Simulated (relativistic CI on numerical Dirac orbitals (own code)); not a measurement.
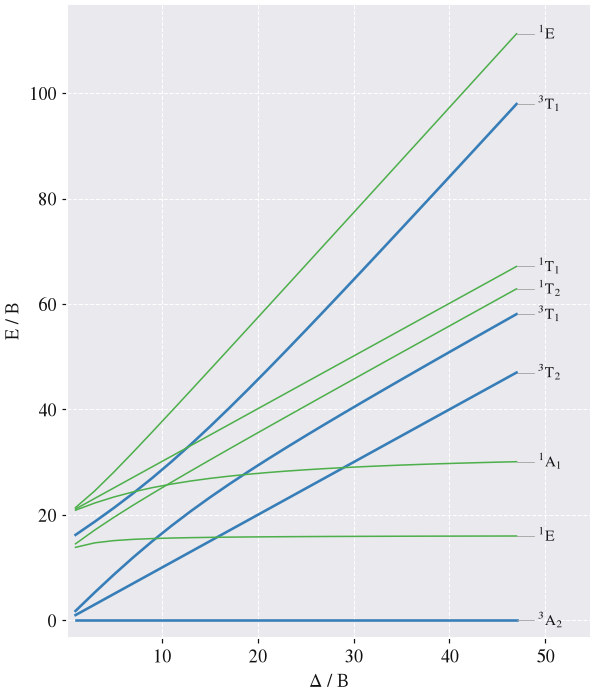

Term energies above the ground term against the cubic field splitting, with B = 330 cm⁻¹, C = 1,340 cm⁻¹. Parametric ligand-field model of a d shell (Racah B and C, crystal field, no spin-orbit coupling), computed by exact diagonalisation. Parity subscripts are left off.

Q: For which dⁿ configuration and site is this Tanabe–Sugano diagram drawn?

A: d⁸ in an octahedral field (d² in a tetrahedral field gives the same diagram). The ground term is ³A₂ over the whole range. At Δ/B = 47.0 the lowest spin-allowed transitions from ³A₂ go to ³T₂ at 15,500 cm⁻¹ (645 nm), ³T₁ at 19,200 cm⁻¹ (522 nm) and ³T₁ at 32,300 cm⁻¹ (309 nm).
